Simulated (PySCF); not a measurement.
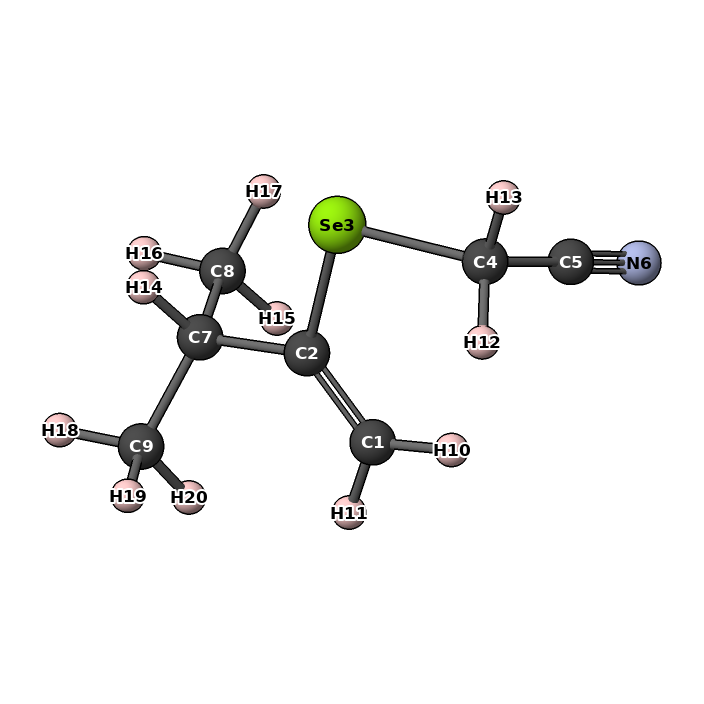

The questions are on isotropic NMR shieldings of the H atoms. Computed geometry: PBE0-D3(BJ)/def2-SVP optimisation. No frequency run is at hand to confirm it as a minimum. Level of theory: GIAO WP04/pcSseg-1 NMR shielding, non-relativistic, gas phase (PySCF 2.14.0).

Which H atom is the most shielded (lowest chemical shift)?

H15 (30.60 ppm).

Which H atom is the least shielded (highest chemical shift)?

H11 (26.13 ppm).

How wide is the range of H shifts?

4.47 ppm.

Give the isotropic NMR shieldings of the H atoms atom by atom.

```
atom  σ (ppm)
 H10    26.78
 H11    26.13
 H12    28.47
 H13    28.99
 H14    29.83
 H15    30.60
 H16    30.47
 H17    29.93
 H18    30.45
 H19    30.37
 H20    30.25
```

Cost: the WP04/pcSseg-1 NMR shielding run behind this (20 atoms in its input) took 45 s of wall time on one thread (processor not recorded).
